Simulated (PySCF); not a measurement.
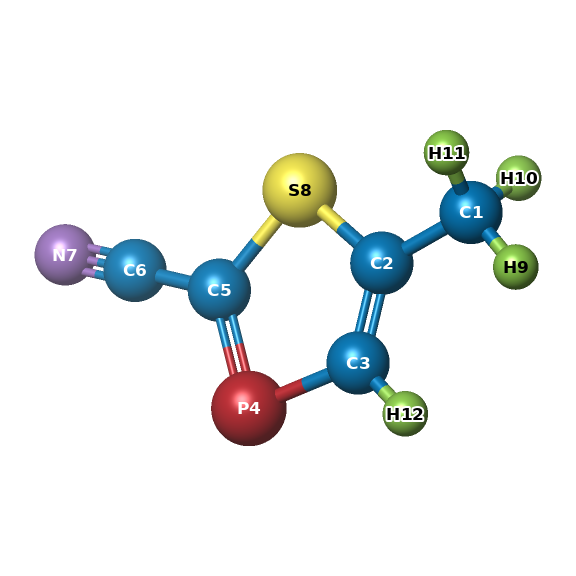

The geometry was computed by an optimisation with GFN2-xTB. No frequency run is at hand to confirm it as a minimum. Method: B3LYP/pcJ-1 indirect spin-spin coupling, non-relativistic, gas phase (PySCF 2.14.0). Isotopes: 13C, 1H, 15N, 31P, 33S.

Give the spin–spin coupling constants of these pairs, with the number of bonds between them: C3/P4, P4/C5, C6/N7, C2/P4, P4/C6, P4/H12, P4/S8, C5/N7, C1/P4, P4/N7.

```tsv
pair	bonds apart	J (Hz)
C3, P4	1	−61.9
P4, C5	1	−66.5
C6, N7	1	−22.7
C2, P4	2	−18.7
P4, C6	2	24.2
P4, H12	2	48.8
P4, S8	2	−6.9
C5, N7	2	5.1
C1, P4	3	0.6
P4, N7	3	−2.9
```

The geometry is semi-empirical. Around P such bond lengths and angles can be off by a tenth of an ångström or more and by several degrees, and values that hang on the shape move with them.

The B3LYP/pcJ-1 indirect spin-spin coupling run behind this (12 atoms in its input) took 65 s of wall time on one thread of Arm Neoverse V1, with a peak memory of 1 GiB. The host was shared, so the time is rough.
